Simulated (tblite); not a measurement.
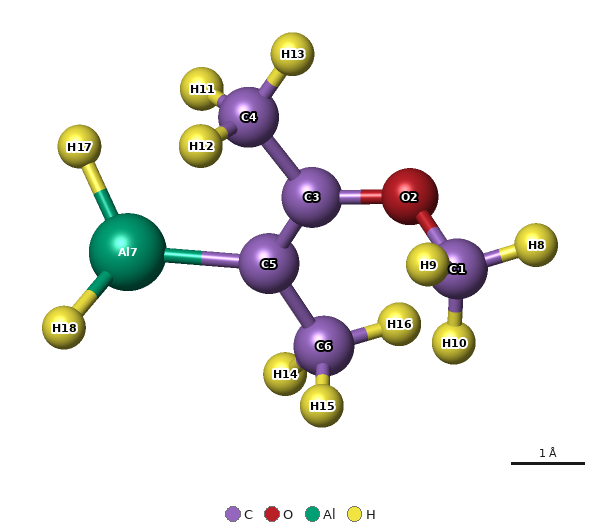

The structure as given in the input (ball-and-stick view, seen at a tilt; atoms are numbered from 1 in the order of the input). Sticks mark near contacts. Bond lengths as drawn: Al–C 1.97 Å, Al–H 1.60 to 1.62 Å, C–C 1.32 to 1.50 Å, C–H 1.10 to 1.13 Å and C–O 1.37 to 1.44 Å.

## Geometry relaxation of C5H11AlO (part 1 of 4)

The run: geometry relaxation of C5H11AlO. Method and program: GFN2-xTB geometry optimisation, gas phase (tblite 0.8.0).

It belongs to a series of runs on one base structure; here: H on C replaced by CH3.

Input file:
```
{"job": {"kind": "relax", "xc": "GFN2-xTB", "basis": "xTB"}, "charge": 0, "multiplicity": 1}
C      2.439400    -0.292700     0.348200
O      1.496800     0.731800    -0.015600
C      0.136500     0.610100     0.139200
C     -0.565200     1.501400     1.127300
C     -0.618600    -0.228300    -0.551300
C     -0.050000    -1.152200    -1.583600
Al    -2.564000    -0.246800    -0.225300
H      3.449500     0.147000     0.105100
H      2.396000    -0.443800     1.443300
H      2.305700    -1.221700    -0.231900
H     -1.460200     1.935100     0.653700
H     -0.885700     0.905600     2.027200
H      0.077200     2.359400     1.450300
H     -0.824400    -1.450300    -2.310600
H      0.216900    -2.075300    -1.038900
H      0.814200    -0.694200    -2.106900
H     -3.336100     1.125400     0.082700
H     -3.036600    -1.504100     0.675500
```

The first line tells a small driver script what to run in tblite; the rest is the geometry in Å.

Hardware: 1 CPU thread, shared host.

Launched with:
```bash
OMP_NUM_THREADS=1 python <driver script> task.json out
```

Output:
```
step      E/eV     max force
  0    -581.69291    1.826
  1    -581.86172    1.623
  2    -582.01553    1.115
  3    -582.09909    0.799
  4    -582.18242    0.519
  5    -582.21292    0.381
  6    -582.23757    0.381
  7    -582.25309    0.260
  8    -582.26218    0.288
  9    -582.26860    0.221
 10    -582.27579    0.237
 11    -582.28281    0.218
 12    -582.28845    0.210
 13    -582.29265    0.156
 14    -582.29605    0.174
 15    -582.29854    0.127
 16    -582.30012    0.115
 17    -582.30126    0.092
 18    -582.30236    0.079
 19    -582.30363    0.091
 20    -582.30515    0.108
 21    -582.30699    0.109
 22    -582.30906    0.102
 23    -582.31102    0.103
 24    -582.31259    0.099
 25    -582.31372    0.106
 26    -582.31452    0.070
 27    -582.31506    0.051
 28    -582.31542    0.043
 29    -582.31578    0.055
 30    -582.31626    0.060
 31    -582.31690    0.071
 32    -582.31760    0.072
 33    -582.31824    0.059
 34    -582.31888    0.069
 35    -582.31969    0.084
 36    -582.32070    0.086
 37    -582.32171    0.094
 38    -582.32266    0.116
 39    -582.32381    0.142
 40    -582.32561    0.159
 41    -582.32840    0.154
 42    -582.33187    0.158
 43    -582.33542    0.116
 44    -582.33865    0.139
 45    -582.34211    0.200
 46    -582.34358    0.325
 47    -582.35088    0.171
 48    -582.35667    0.117
 49    -582.36240    0.165
 50    -582.36477    0.156
 51    -582.37084    0.118
 52    -582.37439    0.144
 53    -582.37756    0.159
 54    -582.38185    0.165
 55    -582.38566    0.197
 56    -582.38925    0.170
 57    -582.39261    0.119
 58    -582.39612    0.138
 59    -582.39882    0.144
 60    -582.40291    0.141
 61    -582.40645    0.123
 62    -582.40974    0.104
 63    -582.41242    0.112
 64    -582.41470    0.102
 65    -582.41604    0.116
 66    -582.41781    0.109
 67    -582.41939    0.108
 68    -582.42165    0.137
 69    -582.42403    0.142
 70    -582.42672    0.124
 71    -582.42887    0.093
 72    -582.43076    0.082
 73    -582.43333    0.094
 74    -582.43681    0.122
 75    -582.43934    0.280
 76    -582.44438    0.177
 77    -582.44816    0.147
 78    -582.45092    0.145
 79    -582.45378    0.143
 80    -582.45641    0.142
 81    -582.45839    0.148
 82    -582.46061    0.189
 83    -582.46243    0.102
 84    -582.46431    0.086
 85    -582.46724    0.095
 86    -582.46938    0.113
 87    -582.47112    0.072
 88    -582.47216    0.063
 89    -582.47279    0.060
 90    -582.47342    0.051
 91    -582.47404    0.065
 92    -582.47482    0.060
 93    -582.47583    0.083
 94    -582.47722    0.111
 95    -582.47882    0.122
 96    -582.48104    0.115
 97    -582.48371    0.126
 98    -582.48632    0.123
 99    -582.48753    0.112
100    -582.49020    0.140
101    -582.49163    0.095
102    -582.49286    0.060
103    -582.49334    0.054
104    -582.49377    0.049
105    -582.49419    0.057
106    -582.49472    0.055
107    -582.49523    0.044
108    -582.49571    0.048
109    -582.49626    0.056
110    -582.49701    0.060
111    -582.49785    0.053
112    -582.49850    0.056
113    -582.49890    0.044
114    -582.49920    0.050
115    -582.49963    0.050
116    -582.50025    0.046
117    -582.50066    0.044
118    -582.50099    0.042
119    -582.50127    0.040
120    -582.50161    0.036
121    -582.50193    0.031
122    -582.50218    0.034
123    -582.50239    0.040
124    -582.50267    0.050
125    -582.50315    0.067
126    -582.50395    0.091
127    -582.50513    0.122
128    -582.50672    0.138
129    -582.50890    0.136
130    -582.51150    0.103
131    -582.51343    0.216
132    -582.51541    0.141
133    -582.51760    0.101
134    -582.51908    0.119
135    -582.52046    0.081
136    -582.52254    0.121
137    -582.52510    0.151
138    -582.52737    0.182
139    -582.53129    0.179
140    -582.53434    0.132
141    -582.53742    0.095
142    -582.53816    0.113
143    -582.53949    0.071
144    -582.54074    0.095
145    -582.54230    0.079
146    -582.54380    0.088
147    -582.54490    0.092
148    -582.54571    0.065
149    -582.54643    0.114
150    -582.54684    0.037
151    -582.54725    0.046
152    -582.54760    0.058
153    -582.54788    0.059
154    -582.54825    0.062
155    -582.54872    0.046
156    -582.54922    0.037
157    -582.54960    0.048
158    -582.54981    0.042
159    -582.54994    0.020
160    -582.54999    0.013
161    -582.55003    0.011
162    -582.55007    0.017
163    -582.55013    0.021
164    -582.55020    0.026
165    -582.55032    0.027
166    -582.55049    0.033
167    -582.55076    0.038
168    -582.55113    0.035
169    -582.55153    0.037
170    -582.55184    0.036
171    -582.55203    0.025
172    -582.55217    0.022
173    -582.55229    0.022
174    -582.55240    0.022
175    -582.55253    0.025
176    -582.55269    0.032
177    -582.55293    0.036
178    -582.55324    0.037
179    -582.55366    0.048
180    -582.55418    0.063
181    -582.55471    0.061
182    -582.55511    0.044
183    -582.55537    0.033
184    -582.55552    0.021
185    -582.55560    0.019
186    -582.55563    0.013
187    -582.55566    0.014
188    -582.55567    0.009
```

Trajectory as extended XYZ (Å, eV, eV/Å), 45 of the 189 frames kept, from step=0 to step=188:
```
18
Properties=species:S:1:pos:R:3:forces:R:3 step=0 energy=-581.69291
C     2.4394   -0.2927    0.3482    0.1500   0.7930  -0.1070
O     1.4968    0.7318   -0.0156    0.8200   0.2570   0.2070
C     0.1365    0.6101    0.1392    0.3010  -0.0100   0.5150
C    -0.5652    1.5014    1.1273    0.3220   0.7390   0.8160
C    -0.6186   -0.2283   -0.5513   -1.1460  -0.2810  -1.0590
C    -0.0500   -1.1522   -1.5836    0.4190  -0.6970  -0.2300
Al   -2.5640   -0.2468   -0.2253    0.1560   0.3140   1.7920
H     3.4495    0.1470    0.1051   -1.0050  -0.3900   0.1530
H     2.3960   -0.4438    1.4433   -0.0340  -0.2720  -0.4710
H     2.3057   -1.2217   -0.2319   -0.0340   0.3140   0.4270
H    -1.4602    1.9351    0.6537    0.3340  -0.2410   0.2980
H    -0.8857    0.9056    2.0272    0.3450   0.6500  -0.7820
H     0.0772    2.3594    1.4503   -0.4020  -0.8340  -0.1470
H    -0.8244   -1.4503   -2.3106    0.2580   0.1950   0.0710
H     0.2169   -2.0753   -1.0389    0.3180   0.2010  -0.5150
H     0.8142   -0.6942   -2.1069   -0.4060  -0.4890   0.2770
H    -3.3361    1.1254    0.0827   -0.2220  -0.5290  -0.5370
H    -3.0366   -1.5041    0.6755   -0.1750   0.2800  -0.7080
18
Properties=species:S:1:pos:R:3:forces:R:3 step=4 energy=-582.18242
C     2.4156   -0.2517    0.3472    0.0670   0.0270   0.0280
O     1.5105    0.7731    0.0085   -0.1850  -0.0280   0.1040
C     0.1419    0.5821    0.1453   -0.0450   0.1400  -0.3500
C    -0.5363    1.5120    1.1257    0.0240   0.0020   0.0650
C    -0.6490   -0.2101   -0.6090    0.2570  -0.0640   0.3960
C    -0.0502   -1.1828   -1.5923    0.0120   0.0330  -0.0380
Al   -2.5321   -0.2043   -0.0219    0.4630   0.1860   0.1420
H     3.4008    0.1338    0.1075    0.1510   0.1750  -0.0510
H     2.3896   -0.4746    1.4124   -0.1220  -0.0020   0.2860
H     2.2929   -1.1870   -0.1918   -0.2920  -0.1010  -0.2180
H    -1.4358    1.9228    0.6802   -0.1160   0.1790  -0.1440
H    -0.8594    0.9506    1.9968    0.0560  -0.1380   0.2970
H     0.0878    2.3303    1.4588    0.2790   0.0360  -0.0620
H    -0.8038   -1.4452   -2.3258   -0.0470  -0.1620  -0.2010
H     0.2660   -2.0902   -1.0801    0.0220  -0.0770  -0.0640
H     0.8014   -0.7383   -2.0950    0.1720  -0.0040  -0.1340
H    -3.3781    1.0714    0.0208   -0.3790   0.0540  -0.0880
H    -3.0707   -1.4857    0.6011   -0.3150  -0.2580   0.0290
18
Properties=species:S:1:pos:R:3:forces:R:3 step=9 energy=-582.26860
C     2.4126   -0.2501    0.3552   -0.1210   0.0700  -0.0180
O     1.5148    0.7922    0.0287   -0.0530   0.1220   0.0270
C     0.1467    0.6033    0.1291    0.0680  -0.1350   0.0730
C    -0.5345    1.5204    1.1350    0.0890  -0.0900  -0.1280
C    -0.6229   -0.2398   -0.5856    0.0400   0.0190   0.0620
C    -0.0403   -1.1923   -1.6078    0.0160   0.0330   0.0670
Al   -2.4927   -0.1798    0.0535   -0.1610  -0.1130  -0.1000
H     3.3966    0.1500    0.1066   -0.0130  -0.0820   0.0490
H     2.3702   -0.4768    1.4285   -0.0130   0.0010  -0.0520
H     2.2436   -1.1726   -0.2076   -0.0590   0.0930   0.0060
H    -1.4324    1.9485    0.6789    0.0520   0.0720   0.1090
H    -0.8350    0.9496    2.0216    0.0540   0.0630  -0.0190
H     0.1302    2.3206    1.4455    0.0560   0.0250  -0.0140
H    -0.7942   -1.4633   -2.3476    0.0440   0.0300   0.0270
H     0.2773   -2.1053   -1.1072    0.0390  -0.1220  -0.0580
H     0.8168   -0.7512   -2.1131    0.0200   0.0120  -0.0610
H    -3.4426    1.0543   -0.0070   -0.0150  -0.0930   0.0200
H    -3.1230   -1.5014    0.5818   -0.0440   0.0940   0.0100
18
Properties=species:S:1:pos:R:3:forces:R:3 step=13 energy=-582.29265
C     2.3953   -0.2350    0.3552    0.0460   0.0140  -0.0010
O     1.5170    0.8222    0.0427   -0.0520  -0.0550  -0.0120
C     0.1568    0.5948    0.1408   -0.1110   0.0850  -0.0520
C    -0.5182    1.5205    1.1311    0.0100   0.0950   0.1000
C    -0.6069   -0.2634   -0.5610   -0.0580  -0.0220  -0.0560
C    -0.0236   -1.1981   -1.6053   -0.0090  -0.0590   0.0060
Al   -2.5101   -0.1985    0.0421    0.1210  -0.0140  -0.0970
H     3.3904    0.1373    0.1184    0.0490  -0.0180  -0.0210
H     2.3544   -0.4735    1.4249   -0.0590  -0.0190  -0.0030
H     2.2022   -1.1431   -0.2188   -0.0310   0.0220  -0.0020
H    -1.4153    1.9765    0.7021    0.0270  -0.0420   0.0060
H    -0.8088    0.9634    2.0269    0.0060   0.0320   0.0280
H     0.1606    2.3149    1.4288    0.0700   0.0210   0.0030
H    -0.7799   -1.4612   -2.3456   -0.0470   0.0690   0.0220
H     0.2874   -2.1329   -1.1357    0.0950   0.0070  -0.0320
H     0.8238   -0.7528   -2.1310   -0.0340  -0.0120   0.1110
H    -3.4737    1.0258   -0.0105    0.0450  -0.0560  -0.0200
H    -3.1602   -1.4908    0.5831   -0.0680  -0.0480   0.0200
18
Properties=species:S:1:pos:R:3:forces:R:3 step=17 energy=-582.30126
C     2.3913   -0.2296    0.3544   -0.0420  -0.0280  -0.0120
O     1.5098    0.8267    0.0438    0.0160   0.0090  -0.0380
C     0.1477    0.6011    0.1389    0.0450  -0.0120   0.0140
C    -0.5100    1.5308    1.1390    0.0040  -0.0140  -0.0330
C    -0.6072   -0.2708   -0.5587    0.0160   0.0340   0.0400
C    -0.0207   -1.2058   -1.6019   -0.0110   0.0380   0.0100
Al   -2.5069   -0.2132    0.0240   -0.0540  -0.0610   0.0430
H     3.3934    0.1301    0.1197   -0.0490   0.0140  -0.0040
H     2.3399   -0.4750    1.4221   -0.0180  -0.0010   0.0010
H     2.1849   -1.1306   -0.2231    0.0190  -0.0470  -0.0180
H    -1.4074    1.9825    0.7126   -0.0270   0.0320   0.0150
H    -0.7979    0.9746    2.0351    0.0270   0.0340   0.0360
H     0.1830    2.3182    1.4245    0.0110   0.0060   0.0000
H    -0.7831   -1.4506   -2.3414   -0.0130  -0.0160   0.0020
H     0.3059   -2.1435   -1.1495   -0.0030   0.0070   0.0090
H     0.8234   -0.7526   -2.1203    0.0300   0.0380   0.0170
H    -3.4733    1.0059   -0.0160    0.0530  -0.0130  -0.0510
H    -3.1816   -1.4919    0.5851   -0.0030  -0.0200  -0.0300
18
Properties=species:S:1:pos:R:3:forces:R:3 step=21 energy=-582.30699
C     2.3789   -0.2348    0.3497    0.0110   0.0200  -0.0200
O     1.5104    0.8293    0.0310   -0.0540  -0.0350  -0.0170
C     0.1490    0.6071    0.1418   -0.0560  -0.0130   0.0110
C    -0.5027    1.5407    1.1425    0.0310   0.0120   0.0260
C    -0.6062   -0.2717   -0.5462   -0.0280  -0.0640   0.0340
C    -0.0198   -1.2018   -1.5969    0.0240   0.0280   0.0330
Al   -2.5130   -0.2416    0.0246    0.0890   0.0370  -0.0170
H     3.3792    0.1287    0.1190    0.0290  -0.0250   0.0120
H     2.3201   -0.4771    1.4183   -0.0190  -0.0090  -0.0320
H     2.1773   -1.1361   -0.2314    0.0090  -0.0050   0.0210
H    -1.4062    1.9952    0.7263    0.0670  -0.0130   0.0330
H    -0.7787    0.9965    2.0515    0.0210   0.0130  -0.0360
H     0.2027    2.3219    1.4190   -0.0400   0.0340  -0.0320
H    -0.7873   -1.4453   -2.3353    0.0810   0.0250   0.0300
H     0.3180   -2.1440   -1.1579   -0.0640   0.0480   0.0290
H     0.8285   -0.7404   -2.1037   -0.0530   0.0250  -0.0390
H    -3.4559    0.9861   -0.0401   -0.0150   0.0280  -0.0350
H    -3.2028   -1.5063    0.5763   -0.0340  -0.1040   0.0000
18
Properties=species:S:1:pos:R:3:forces:R:3 step=26 energy=-582.31452
C     2.3647   -0.2399    0.3384    0.0000   0.0050   0.0020
O     1.5002    0.8233    0.0058    0.0090   0.0120  -0.0160
C     0.1407    0.6098    0.1503    0.0310  -0.0230   0.0050
C    -0.4857    1.5564    1.1525    0.0120  -0.0170  -0.0170
C    -0.6106   -0.2861   -0.5187   -0.0160   0.0380   0.0220
C    -0.0140   -1.1899   -1.5827   -0.0280  -0.0060   0.0120
Al   -2.5159   -0.2782    0.0235   -0.0670  -0.0090   0.0170
H     3.3689    0.1201    0.1213    0.0280  -0.0100   0.0090
H     2.2881   -0.4814    1.4048    0.0010   0.0020   0.0190
H     2.1715   -1.1456   -0.2381    0.0050  -0.0010  -0.0160
H    -1.3924    2.0102    0.7502   -0.0230  -0.0090  -0.0150
H    -0.7472    1.0253    2.0703    0.0190  -0.0170   0.0290
H     0.2224    2.3421    1.4026    0.0190   0.0270  -0.0140
H    -0.7762   -1.4304   -2.3231   -0.0300   0.0080  -0.0400
H     0.3199   -2.1351   -1.1550    0.0390  -0.0270   0.0310
H     0.8232   -0.7125   -2.0910    0.0040   0.0150   0.0130
H    -3.4331    0.9671   -0.0827   -0.0310  -0.0020  -0.0040
H    -3.2334   -1.5488    0.5600    0.0270   0.0120  -0.0380
18
Properties=species:S:1:pos:R:3:forces:R:3 step=30 energy=-582.31626
C     2.3644   -0.2405    0.3367    0.0160  -0.0120   0.0050
O     1.5010    0.8219   -0.0028    0.0160  -0.0190   0.0050
C     0.1424    0.6081    0.1533   -0.0110   0.0240  -0.0090
C    -0.4798    1.5585    1.1545    0.0010   0.0110   0.0120
C    -0.6158   -0.2853   -0.5110    0.0110  -0.0230  -0.0160
C    -0.0180   -1.1891   -1.5775    0.0010   0.0080   0.0000
Al   -2.5255   -0.2836    0.0263    0.0340   0.0290  -0.0400
H     3.3721    0.1154    0.1244   -0.0120  -0.0020   0.0130
H     2.2817   -0.4814    1.4037    0.0040   0.0100  -0.0130
H     2.1727   -1.1465   -0.2414    0.0130   0.0100   0.0050
H    -1.3911    2.0080    0.7532    0.0140  -0.0370   0.0120
H    -0.7348    1.0294    2.0772    0.0350   0.0260  -0.0130
H     0.2275    2.3504    1.3949   -0.0160  -0.0230  -0.0150
H    -0.7770   -1.4253   -2.3257    0.0110  -0.0150   0.0460
H     0.3256   -2.1337   -1.1489   -0.0310   0.0430  -0.0280
H     0.8188   -0.7047   -2.0835   -0.0240  -0.0080   0.0360
H    -3.4377    0.9634   -0.0927   -0.0470  -0.0030   0.0120
H    -3.2352   -1.5588    0.5478   -0.0120  -0.0190  -0.0120
```

Timing: the GFN2-xTB geometry optimisation behind this (18 atoms in its input) took 5.2 s of wall time on one thread of Intel Xeon at 2.5 GHz, with a peak memory of 0.18 GiB. The machine was shared with other jobs.
